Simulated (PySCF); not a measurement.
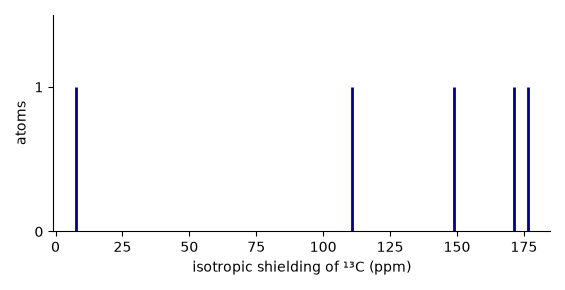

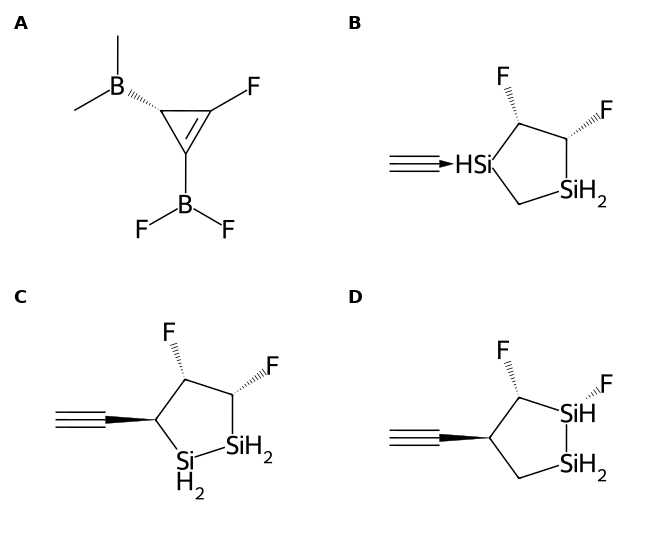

The sticks are computed shieldings of one of the molecules, for one fixed geometry (GFN2-xTB) with near-equal lines merged to their mean. Low shielding means a high chemical shift. Method: GIAO PBE0/pcSseg-1 NMR shielding, non-relativistic, gas phase (PySCF 2.14.0).

Which molecule gives this pattern?

A, `CB(C)[C@@H]1C(F)=C1B(F)F`. Its 5 C atoms give lines at 7.6, 110.9, 148.9, 171.3, 176.4 ppm.

The geometry is semi-empirical. Around B, Si such bond lengths and angles can be off by a tenth of an ångström or more and by several degrees, and values that hang on the shape move with them.

Timing: 4 timed runs behind this (PBE0/pcSseg-1 NMR shielding; inputs of 17 atoms) took 68 to 90 s of wall time each, on one thread of Arm Neoverse N1. The hosts were shared with other jobs, which can slow a run.
